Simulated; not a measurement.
# H2O on Al(110), shortbridge start, 2x2 cell: photoemission fingerprints, part 4 of 5

What would XPS and UPS show for H2O on Al(110), shortbridge start, 2x2 cell?

DFT, PBE, plane-wave PAW, default files, scalar-relativistic.

So far, work function, upper face (eV): step 2 (the clean face) 3.95; step 3 (relaxation) 3.46.

### 4. Layer-resolved bands, DOS and potential (continued)

Share of each shell in the spectrum's area (%), by photon energy:

```csv
shell,21.2 eV,150 eV,600 eV,1486.7 eV,9251.7 eV
H 1s,5.4,0.5,0.1,0.0,0.0
O 2s,0.0,18.2,20.5,17.9,12.4
O 2p,75.4,41.1,12.0,4.7,0.6
Al 3s,8.6,16.9,43.2,61.0,82.6
Al 3p,10.6,23.3,24.2,16.3,4.4
```

Cross sections used, in Mb an electron:

```csv
shell,21.2 eV,150 eV,600 eV,1486.7 eV,9251.7 eV
H 1s,1.9,0.0055,6.2e-5,3.0e-6,6.0e-9
O 2s,-,0.15,0.0091,9.4e-4,4.8e-6
O 2p,2.7,0.098,0.0014,6.3e-5,5.3e-8
Al 3s,0.15,0.028,0.0025,3.5e-4,2.9e-6
Al 3p,0.070,0.018,6.3e-4,4.0e-5,5.9e-8
```

Regions along c: top from 12.7 to 19.2 Å, middle from 10.0 to 12.7 Å, bottom from 3.5 to 10.0 Å.

States with weight above 0.08 nearest the zero at X of the zone, within the window kept, -8.0 to 3.9 eV (levels that the program groups as degenerate share a row):

```csv
E (eV),"weight, total","weight, top","weight, middle","weight, bottom"
-3.48,0.94,0.21,0.31,0.41
-2.00,0.91,0.28,0.18,0.45
-0.09,0.96,0.28,0.21,0.47
0.55,0.36,0.10,0.09,0.16
1.00,0.52,0.14,0.13,0.24
2.69,0.74,0.31,0.13,0.30
2.99,0.11,0.04,0.02,0.05
3.24,0.16,0.06,0.03,0.08
3.63,0.28,0.11,0.05,0.12
3.77,0.31,0.14,0.05,0.12
```

States with weight above 0.08 nearest the zero at Γ of the zone, within the window kept, -8.0 to 3.9 eV (levels that the program groups as degenerate share a row):

```csv
E (eV),"weight, total","weight, top","weight, middle","weight, bottom"
-2.40,0.96,0.06,0.53,0.37
-1.02,0.98,0.10,0.48,0.40
-0.85,0.97,0.18,0.32,0.47
-0.78,0.86,0.20,0.25,0.40
-0.77,0.08,0.02,0.02,0.04
0.73,0.97,0.16,0.32,0.50
1.61,0.81,0.35,0.12,0.33
1.71,0.91,0.23,0.28,0.40
2.09,0.12,0.08,0.01,0.03
2.69,0.22,0.06,0.04,0.11
```

States with weight above 0.08 nearest the zero at Y of the zone, within the window kept, -8.0 to 3.9 eV (levels that the program groups as degenerate share a row):

```csv
E (eV),"weight, total","weight, top","weight, middle","weight, bottom"
-2.24,0.99,0.26,0.29,0.45
-1.48,0.91,0.23,0.25,0.43
0.36,0.22,0.08,0.03,0.10
0.55,0.51,0.18,0.08,0.25
1.00,0.17,0.05,0.03,0.08
1.32,0.99,0.26,0.24,0.49
1.68,0.93,0.07,0.51,0.35
1.81,1.00,0.05,0.56,0.39
2.09,0.10,0.03,0.03,0.05
2.99,0.23,0.07,0.06,0.11
```

States with weight above 0.08 nearest the zero at S of the zone, within the window kept, -8.0 to 3.9 eV (levels that the program groups as degenerate share a row):

```csv
E (eV),"weight, total","weight, top","weight, middle","weight, bottom"
-2.47,0.96,0.12,0.34,0.49
-1.36,0.99,0.19,0.32,0.49
-0.78,0.10,0.04,0.03,0.04
-0.77,0.91,0.25,0.26,0.40
0.36,0.77,0.24,0.16,0.36
0.55,0.12,0.03,0.03,0.06
0.68,0.98,0.23,0.30,0.45
0.84,0.89,0.21,0.29,0.39
1.00,0.26,0.04,0.06,0.17
2.09,0.73,0.29,0.12,0.32
```

The largest force component on a free atom is 0.090 eV/Å, so the geometry isn't quite at rest for these settings. The work function differs by 0.04 eV from that of the relaxation's coarser mesh, a measure of the mesh error. At the Fermi level the DOS is 9.89 states/eV a cell, and on the broadened curves Al 3p holds 60 % of the total there.

### 5. A slab without images along the normal

Cutting the Coulomb interaction along the normal removes the images by another route.

File input.yaml:

```yaml
crystal:
  lattice:
    - [8.08, 0.0, 0.0]
    - [0.0, 5.713422792, 0.0]
    - [0.0, 0.0, 22.713422792]
  atoms:
    - { symbol: H, position: [0.2237512162, -0.0749820478, 0.6612982563] }
    - { symbol: H, position: [1.1473865684, 0.173816146, 0.6706406818] }
    - { symbol: O, position: [0.1170194031, 0.0082342954, 0.6655204886] }
    - { symbol: Al, position: [0.0093140129, -0.0023499738, 0.5812410721] }
    - { symbol: Al, position: [0.5014550992, 3.14707e-05, 0.5793937261] }
    - { symbol: Al, position: [0.0042835065, 0.5006528974, 0.5771888941] }
    - { symbol: Al, position: [0.4970369883, 0.4997116553, 0.578446747] }
    - { symbol: Al, position: [0.2507360934, 0.2498454135, 0.5186197924] }
    - { symbol: Al, position: [0.7530800428, 0.2469631598, 0.5217034718] }
    - { symbol: Al, position: [0.2509210876, 0.7512887004, 0.5188001007] }
    - { symbol: Al, position: [0.7523659003, 0.7512043778, 0.5216302509] }
    - { symbol: Al, position: [0.0, 0.0, 0.45597317] }
    - { symbol: Al, position: [0.5, 0.0, 0.45597317] }
    - { symbol: Al, position: [0.0, 0.5, 0.45597317] }
    - { symbol: Al, position: [0.5, 0.5, 0.45597317] }
    - { symbol: Al, position: [0.25, 0.25, 0.393087197] }
    - { symbol: Al, position: [0.75, 0.25, 0.393087197] }
    - { symbol: Al, position: [0.25, 0.75, 0.393087197] }
    - { symbol: Al, position: [0.75, 0.75, 0.393087197] }
    - { symbol: Al, position: [0.0, 0.0, 0.330201224] }
    - { symbol: Al, position: [0.5, 0.0, 0.330201224] }
    - { symbol: Al, position: [0.0, 0.5, 0.330201224] }
    - { symbol: Al, position: [0.5, 0.5, 0.330201224] }
  periodic: [true, true, false]
kpoints:
  mp_grid: { grid: [6, 8, 1] }
scf:
  occupations: { method: fermi_dirac, width: 0.05 }
  n_extra_bands: 27
hamiltonian:
  xc: pbe
  pseudopotentials: { kind: paw }
output:
  forces: true
  write_potential: true
  volumetric_format: []
  dos:
    projected:
      site_lists:
        adsorbate: [0, 1, 2]
        layer_1: [3, 4, 5, 6]
        layer_2: [7, 8, 9, 10]
        layer_3: [11, 12, 13, 14]
        other_layers: [15, 16, 17, 18, 19, 20, 21, 22]
    de: 0.05
    e_range: [-30, 12]
    method: { smearing: { sigma: 0.15, scheme: gaussian } }
```

On the command line:

```bash
> dft run input.yaml --threads 4 --pin off --max-ram 12288MiB --backend cpu --events-out ev --progress --plain --runs-dir out
```

Numbers of over 12 decimals in the logs are rounded to 6 here.

The program printed:

```text
Warning: crystal.periodic: the lattice vector that does not repeat stood 0.000° off the slab's normal, 22.713 Å along it as the deck builds it. The run solves the slab on a vector along the normal, 39.265 Å long, with every atom where it was (on the deck's vector they left 14.98 Å outside them, and the widest stretch free of ions among them is 1.82 Å). A fractional position that the run reports is one of the run's ce [...]
crystal.periodic: the lattice vector that does not repeat stood 0.000° off the slab's normal, 22.713 Å along it as the deck builds it. The run solves the slab on a vector along the normal, 39.265 Å long, with every atom where it was (on the deck's vector they left 14.98 Å outside them, and the widest stretch free of ions among them is 1.82 Å). A fractional position that the run reports is one of the run's cell, which [...]
[...]
Crystal: 23 atoms, lattice volume = 1812.652 Å³
Basis set: ecut = 420 eV, 35583 PW (Γ), exchange–correlation on 120×80×540 points (8 copies of the dense FFT grid, shifted against one another)
Bands: 61, of which v1, the nominal top of the filled ones, is band 34 counted from 1 (33 counted from 0)
Symmetry: 1 space group operations
[...]
k-points: 26 of 48 (time reversal used)
[...]
SCF iter   1: F=—  HF=-11344.023723 eV  |F-HF|=—  |Δ(HF+E_count)|=         —  Δρ=1.11e-3  dr2=5.72e-2  ethr=1.77e-3  ⟨swp⟩=11.7  Hψ=11273  notcnv=0  defer=232
[...]
SCF iter   7: F=-11344.021878 eV  HF=-11344.021878 eV  |F-HF|=2.17e-7  |Δ(HF+E_count)|=   9.88e-7  Δρ=1.22e-6  dr2=5.03e-8  ethr=1.47e-10  ⟨swp⟩=58.8  Hψ=25550  notcnv=0
SCF 1 converged in 7 iterations: F = -11344.021878 eV  dr2 = 5.03e-8
[...]
SCF converged after 7 iterations
Free energy (F): -11344.021878 eV
[...]
Internal energy: -11343.938482 eV  (E = F + TS)
E sigma→0 (E₀):  -11343.980180 eV
Entropy (-TS):   -0.083397 eV (-3.626 meV/atom)
Fermi energy:    -3.691694 eV
[...]
--- Forces (eV/Å), atoms counted from 1 ---
  atom   1  H      0.00131155     0.00132308    -0.00018854
  atom   2  H      0.00323149    -0.00179138    -0.00008690
  atom   3  O     -0.00681716    -0.00187631    -0.00642107
  atom   4  Al     0.00701586    -0.00281467    -0.07240995
  atom   5  Al    -0.00226877    -0.00048140    -0.08993836
  atom   6  Al    -0.01527914     0.00173236    -0.07873862
  atom   7  Al     0.00234288    -0.00162684    -0.06235194
  atom   8  Al     0.00350486    -0.00030006    -0.01768156
  atom   9  Al    -0.00371815     0.01025405    -0.03197031
  atom  10  Al     0.00126911    -0.00098909    -0.01596220
  atom  11  Al    -0.00289755    -0.00609602    -0.02596397
  atom  12  Al    -0.04833689     0.00172513    -0.11537748
  atom  13  Al     0.06981308     0.00687075    -0.07273608
  atom  14  Al    -0.02325174     0.00193952    -0.13598032
  atom  15  Al     0.08507802    -0.00675150    -0.10677665
  atom  16  Al     0.02011660     0.00014904    -0.09563801
  atom  17  Al    -0.05038278     0.00520004    -0.04171850
  atom  18  Al     0.01787735     0.00182435    -0.09658890
  atom  19  Al    -0.04742284    -0.01112309    -0.04245830
  atom  20  Al    -0.01105968    -0.00300782     0.27693288
  atom  21  Al     0.00176501     0.00845914     0.27376318
  atom  22  Al     0.01855769     0.00567782     0.33461933
  atom  23  Al    -0.02052311    -0.00828747     0.22369938
  max |Σ_I F_I| component: 7.43e-5 eV/Å
--- Band table (eV; the first three rows and the last of 26) ---
  k-point 0: bands = [... 30 lower, -4.7160, -4.5414, -4.4715, -4.4594, -3.7827, -3.3272, -3.1392, -3.0153, ... 23 higher]
  k-point 1: bands = [... 30 lower, -4.4829, -4.4565, -4.3441, -4.3215, -3.9029, -3.7844, -3.6762, -2.9249, ... 23 higher]
  k-point 2: bands = [... 30 lower, -4.4504, -4.2784, -4.1876, -4.1127, -3.7625, -3.5186, -3.2503, -3.1872, ... 23 higher]
  k-point 25: bands = [... 30 lower, -4.2650, -4.1351, -3.8417, -3.8311, -3.7717, -3.7574, -2.5987, -2.5807, ... 23 higher]
  the weakly bound empty levels are not read free of the cell's end (no_gap_told)
```

It took 72 s on 4 threads of Intel Xeon Platinum 8559C (Emerald Rapids), shared host; peak memory 4.1 GiB.

This step gave:

| Item | Value |
| --- | --- |
| free energy | -11344.0219 eV |
| energy at zero smearing | -11343.9802 eV |
| Fermi energy | -3.692 eV |

This run's widths, added to any smearing of the DOS itself: Gaussian 0.6 eV, Lorentzian 0.2 eV plus 0.08 an eV of depth. The intensity by binding energy, zero at the Fermi level; values in % of the maximum within 13 eV:

```csv
binding energy (eV),21.2 eV,60 eV,900 eV,1486.7 eV,8047.8 eV
0,7.51,5.80,55.1,55.9,57.2
2,12.6,11.8,92.5,91.0,88.6
4,17.2,15.8,85.9,88.6,93.3
6,79.7,80.9,90.5,85.4,82.9
8,84.8,83.4,81.9,74.2,67.1
10,31.2,31.4,36.7,36.0,37.0
12,-,31.5,10.8,7.91,5.78
14,-,4.69,3.86,3.21,2.42
16,-,2.32,3.56,2.92,1.90
18,-,1.99,5.05,4.05,2.27
20,-,3.01,10.7,8.45,4.29
22,-,10.2,42.1,33.0,16.0
24,-,23.1,98.2,76.9,37.1
```

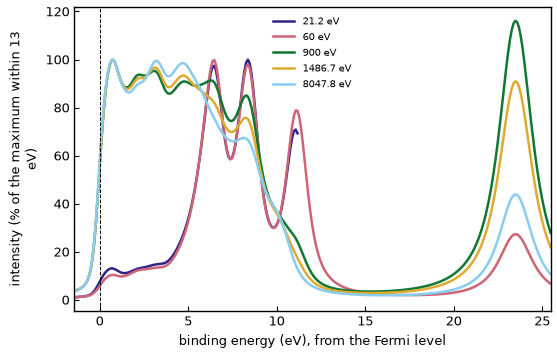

Intensity against binding energy.

The planar mean, electrostatic potential oscillates, so the rows of the table below give means over windows of 1.45 Å about each position, cut where the curve ends. Its maxima inside the range that stand out by 2 % of the span (Å: eV): 8.9: -4.18, 10.3: -4.20, 11.8: -4.28, 14.5: 1.78. Its minima: 8.3: -5.16, 9.6: -5.23, 11.1: -5.00, 12.5: -5.86, 15.1: 0.453.

From the Fermi level. Planar mean, electrostatic potential against z; means over each step:

```csv
z (Å),"planar mean, electrostatic potential (eV)"
0.72,3.97
2.17,3.97
3.62,3.96
5.07,3.82
6.52,0.523
7.97,-4.45
9.42,-4.67
10.87,-4.58
12.32,-4.95
13.77,-1.44
15.22,1.52
16.67,3.34
18.12,3.41
19.57,3.42
21.02,3.42
22.47,3.42
23.92,3.42
25.37,3.42
26.82,3.42
28.27,3.42
29.72,3.42
31.17,3.76
32.62,3.97
34.07,3.97
35.52,3.97
36.97,3.97
38.42,3.97
```

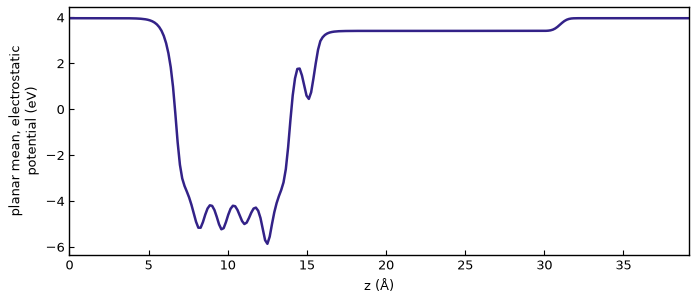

Planar mean, electrostatic potential against z.

Spectra as before, but with a recipe of its own (widths, and in some runs the light), which changes peak heights and what is resolved: Gaussian 0.6 eV, Lorentzian 0.2 eV plus 0.08 times the binding energy, linear light, analyser at 10°, emission 75° from the normal, Fermi edge at 77 K; some photon energies differ too.

Side by side:

```csv
quantity,this run,base run,difference
DOS at the Fermi level (states/eV/cell),9.889,9.8889,1.0e-4
```

The work function move by 0.00 eV at most against the base run, so this change doesn't matter for them.

### 6. Z+1 stand-in on atom 4

System of this step: Al19SiH2O. The cell holds 23 atoms: 2 H, 1 O, 1 Si and 19 Al. Cell: a = 8.080 Å, b = 5.713 Å, c = 22.713 Å, α = 90.0°, β = 90.0°, γ = 90.0°. It derives from Al. Regions: ad, 3 atoms (2 H and 1 O); L1, 4 atoms (1 Si and 3 Al); L2, 4 atoms (4 Al); L3, 4 atoms (4 Al); rest, 8 atoms (8 Al). Vacuum lies along c.

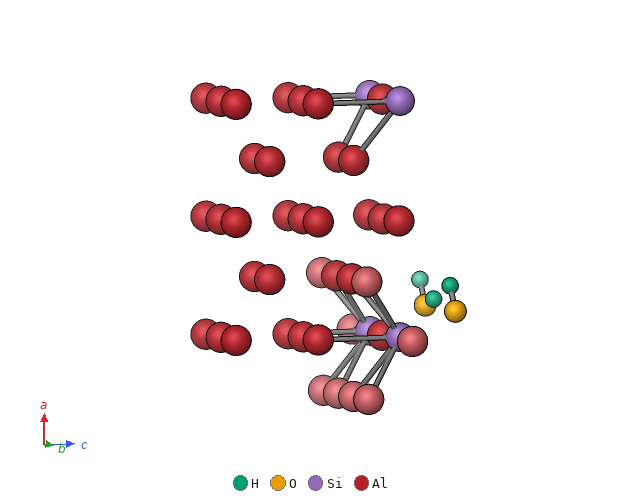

The cell of this step (hydrogen teal, oxygen orange, silicon purple, aluminium red). Some periodic images of atoms are drawn too.

An atom with a screened core hole acts much like the next element, so total energies with that element on different sites give core-level shifts.

input.yaml: that of step 5 with these lines changed.

```diff
@@ -9,3 +9,3 @@
     - { symbol: O, position: [0.1170194031, 0.0082342954, 0.6655204886] }
-    - { symbol: Al, position: [0.0093140129, -0.0023499738, 0.5812410721] }
+    - { symbol: Si, position: [0.0093140129, -0.0023499738, 0.5812410721] }
     - { symbol: Al, position: [0.5014550992, 3.14707e-05, 0.5793937261] }
@@ -29,3 +29,2 @@
     - { symbol: Al, position: [0.5, 0.5, 0.330201224] }
-  periodic: [true, true, false]
 kpoints:
@@ -34,3 +33,3 @@
   occupations: { method: fermi_dirac, width: 0.05 }
-  n_extra_bands: 27
+  n_extra_bands: 19
 hamiltonian:
@@ -42,12 +41,4 @@
   volumetric_format: []
-  dos:
-    projected:
-      site_lists:
-        adsorbate: [0, 1, 2]
-        layer_1: [3, 4, 5, 6]
-        layer_2: [7, 8, 9, 10]
-        layer_3: [11, 12, 13, 14]
-        other_layers: [15, 16, 17, 18, 19, 20, 21, 22]
-    de: 0.05
-    e_range: [-30, 12]
-    method: { smearing: { sigma: 0.15, scheme: gaussian } }
+efield:
+  axis: 3
+  dipole_correction: true
```

The program printed:

```text
[...]
Crystal: 23 atoms, lattice volume = 1048.553 Å³
Basis set: ecut = 420 eV, 20651 PW (Γ), exchange–correlation on 120×80×320 points (8 copies of the dense FFT grid, shifted against one another)
Bands: 54, of which v1, the nominal top of the filled ones, is band 35 counted from 1 (34 counted from 0)
Symmetry: 1 space group operations
[...]
k-points: 26 of 48 (time reversal used)
[...]
SCF iter   1: F=—  HF=-11441.486422 eV  |F-HF|=—  |Δ(HF+E_count)|=         —  Δρ=1.64e-3  dr2=6.97e-2  ethr=1.77e-3  p=0.087 e·Å  D=1.50e-2 V/Å  ΔV_dip=-0.34 eV  dr2_dipole=8.60e-5  V_vac-E_F(+/−)=3.62/3.96 eV  ⟨swp⟩=8.9  Hψ=8573  notcnv=0  defer=47
[...]
SCF iter   7: F=-11441.479505 eV  HF=-11441.479505 eV  |F-HF|=8.12e-8  |Δ(HF+E_count)|=   7.97e-7  Δρ=1.72e-6  dr2=5.60e-8  ethr=1.45e-10  p=0.124 e·Å  D=2.13e-2 V/Å  ΔV_dip=-0.48 eV  dr2_dipole=9.97e-10  V_vac-E_F(+/−)=3.46/3.94 eV  ⟨swp⟩=34.0  Hψ=15017  notcnv=0
SCF 1 converged in 7 iterations: F = -11441.479505 eV  dr2 = 5.60e-8
[...]
SCF converged after 7 iterations
Free energy (F): -11441.479505 eV
[...]
Internal energy: -11441.397049 eV  (E = F + TS)
E sigma→0 (E₀):  -11441.438277 eV
Entropy (-TS):   -0.082457 eV (-3.585 meV/atom)
Fermi energy:    0.200751 eV
Dipole field:    D = 0.021299 V/Å  (p = 0.123419 e·Å, saw-weighted, corrected)
Work function:   Φ+ = 3.4573 eV   Φ− = 3.9410 eV
[...]
--- Forces (eV/Å), atoms counted from 1 ---
  atom   1  H     -0.00529465     0.01109487    -0.00748487
  atom   2  H     -0.00788275     0.00238629    -0.02319369
  atom   3  O      0.30388615    -0.01801083     0.53723971
  atom   4  Si    -0.13040098    -0.02960035    -1.16640383
  atom   5  Al     0.00752595    -0.00085591    -0.13577379
  atom   6  Al     0.03927975     0.02488047     0.01864944
  atom   7  Al     0.00448961     0.00115708    -0.03729317
  atom   8  Al    -0.13797209    -0.05277153     0.12817137
  atom   9  Al     0.04659180    -0.02998658    -0.01622588
  atom  10  Al    -0.13756540     0.05844850     0.12857475
  atom  11  Al     0.03981712     0.03485222    -0.01578099
  atom  12  Al    -0.11663485     0.00093872    -0.08036270
  atom  13  Al     0.06116137     0.00711081    -0.03603418
  atom  14  Al     0.00296348    -0.00064978    -0.13512137
  atom  15  Al     0.11482732    -0.00640020    -0.08483797
  atom  16  Al    -0.04926355     0.01776002    -0.08479294
  atom  17  Al     0.00778374    -0.02281260    -0.03280424
  atom  18  Al    -0.05034965    -0.01647864    -0.08673884
  atom  19  Al     0.01078983     0.01605782    -0.03254901
  atom  20  Al    -0.01160409    -0.00178535     0.31668645
  atom  21  Al     0.01088386     0.00757423     0.26467114
  atom  22  Al     0.02681823     0.00277567     0.33634760
  atom  23  Al    -0.02985782    -0.00568057     0.24509553
  max |Σ_I F_I| component: 3.85e-5 eV/Å
--- Band table (eV; the first three rows and the last of 26) ---
  k-point 0: bands = [... 31 lower, -0.7756, -0.7224, -0.6315, 0.0341, 0.2557, 0.6279, 0.8643, 0.8750, ... 15 higher]
  k-point 1: bands = [... 31 lower, -0.6664, -0.5433, -0.4627, -0.0672, -0.0408, 0.1667, 0.8242, 0.9070, ... 15 higher]
  k-point 2: bands = [... 31 lower, -0.5230, -0.4008, -0.3560, 0.0763, 0.3149, 0.4721, 0.6251, 0.6912, ... 15 higher]
  k-point 25: bands = [... 31 lower, -0.3831, -0.1651, 0.0194, 0.0348, 0.1067, 1.0813, 1.2479, 1.3458, ... 15 higher]
```

The job ended after 27 s (4 threads; peak memory 2.4 GiB; 1.8 min of CPU time).

This run has no spin polarisation although its electron count is odd.

Numbers from this step:

| Quantity | Value |
| --- | --- |
| free energy | -11441.4795 eV |
| energy at zero smearing | -11441.4383 eV |
| smearing term TS | 0.08246 eV |
| Fermi energy | 0.2008 eV |

### 7. Z+1 stand-in on atom 7

System of this step: Al19SiH2O. The cell holds 23 atoms: 2 H, 1 O, 19 Al and 1 Si. Its edges and angles: a = 8.080 Å, b = 5.713 Å, c = 22.713 Å, α = 90.0°, β = 90.0°, γ = 90.0°. It derives from Al. Regions: ad, 3 atoms (2 H and 1 O); L1, 4 atoms (3 Al and 1 Si); L2, 4 atoms (4 Al); L3, 4 atoms (4 Al); rest, 8 atoms (8 Al). Vacuum lies along c.

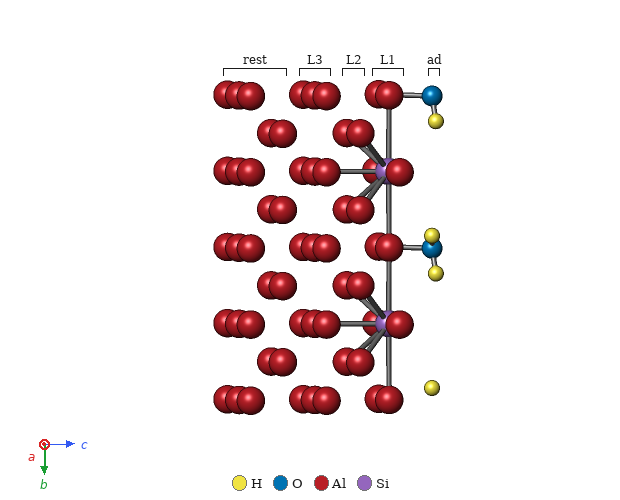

The cell of this step (hydrogen yellow, oxygen blue, aluminium red, silicon purple). Bonds to atoms that aren't drawn are left out. 1×2×1 cells are drawn. Some periodic images of atoms are drawn too.

The same swap on atom 7.

input.yaml: that of step 6 with these lines changed.

```diff
@@ -9,6 +9,6 @@
     - { symbol: O, position: [0.1170194031, 0.0082342954, 0.6655204886] }
-    - { symbol: Si, position: [0.0093140129, -0.0023499738, 0.5812410721] }
+    - { symbol: Al, position: [0.0093140129, -0.0023499738, 0.5812410721] }
     - { symbol: Al, position: [0.5014550992, 3.14707e-05, 0.5793937261] }
     - { symbol: Al, position: [0.0042835065, 0.5006528974, 0.5771888941] }
-    - { symbol: Al, position: [0.4970369883, 0.4997116553, 0.578446747] }
+    - { symbol: Si, position: [0.4970369883, 0.4997116553, 0.578446747] }
     - { symbol: Al, position: [0.2507360934, 0.2498454135, 0.5186197924] }
```

The program printed:

```text
[...]
Crystal: 23 atoms, lattice volume = 1048.553 Å³
Basis set: ecut = 420 eV, 20651 PW (Γ), exchange–correlation on 120×80×320 points (8 copies of the dense FFT grid, shifted against one another)
Bands: 54, of which v1, the nominal top of the filled ones, is band 35 counted from 1 (34 counted from 0)
Symmetry: 1 space group operations
[...]
k-point 1: bands = [... 31 lower, -0.7149, -0.5395, -0.4756, -0.0813, -0.0390, 0.1479, 0.7596, 0.8911, ... 15 higher]
  k-point 2: bands = [... 31 lower, -0.5305, -0.4420, -0.3397, 0.0694, 0.3197, 0.3464, 0.6733, 0.7347, ... 15 higher]
  k-point 25: bands = [... 31 lower, -0.2751, -0.1393, 0.0030, 0.0101, 0.1118, 1.0637, 1.0843, 1.2914, ... 15 higher]
[key lines of the parts left out:]
SCF converged after 7 iterations
Free energy (F): -11442.036166 eV
Fermi energy:    0.179225 eV
Dipole field:    D = 0.022276 V/Å  (p = 0.129084 e·Å, saw-weighted, corrected)
Work function:   Φ+ = 3.4695 eV   Φ− = 3.9754 eV
```

Run time: 27 s. Hardware: 4 threads; peak memory 2.4 GiB; 1.8 min of CPU time.

This step gave:

```
free energy             : -11442.0362 eV
energy at zero smearing : -11441.9943 eV
smearing term TS        : 0.08364 eV
Fermi energy            : 0.1792 eV
```

(Part 4 of 5 ends here.)

[Logs are printed without paths, hosts, clocks, repeated set-up lines and the standing remarks that a program may print on its own settings, such as how far it seeks lower states.]

[Hosts, paths, dates, database ids (printed as entryN), source tags and the programs' standing remarks are cut or masked in the printed files.]

[Maps of the electrostatic potential energy from the program leave out the sawtooth potential of an applied field or a dipole correction, so their vacuum need not be flat; work functions include it.]
